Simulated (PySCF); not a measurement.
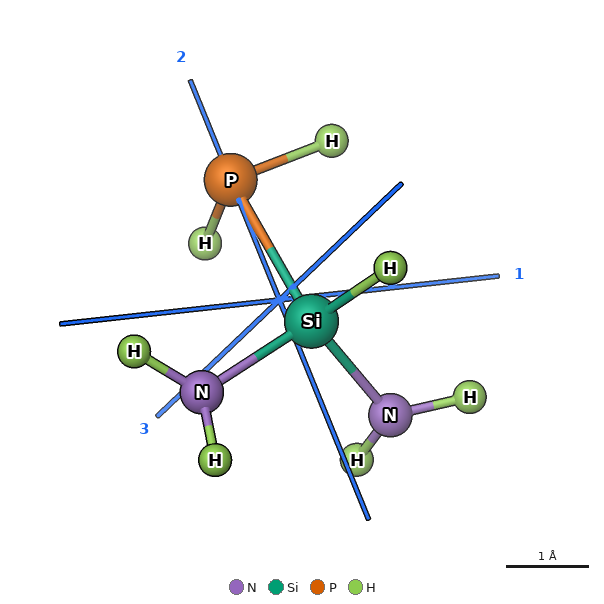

The three principal axes of inertia are drawn and numbered. Distant atoms are faded towards the background colour. The computed structure is the end point of a PBE0-D3(BJ)/def2-SVP optimisation. No frequency run is at hand to confirm it as a minimum. Masses are those of the most abundant isotopes; constants are for the rigid equilibrium geometry.

Q: Which line is the a axis (least moment of inertia), which b and which c?

A: a is line 2, b is line 1, c is line 3; the moments are 83.0, 177, 233 u Å².

Q: Classify the rotor and give the rotational constants (MHz).

A: An asymmetric top (C1): A = 6088, B = 2848, C = 2172 MHz. Ray's parameter κ is −0.65, nearer the prolate limit.

The PBE0-D3(BJ)/def2-SVP geometry optimisation behind this (11 atoms in its input) took 23 s of wall time on one thread of Arm Neoverse V1, with a peak memory of 0.4 GiB. The host was shared, so the time is rough.
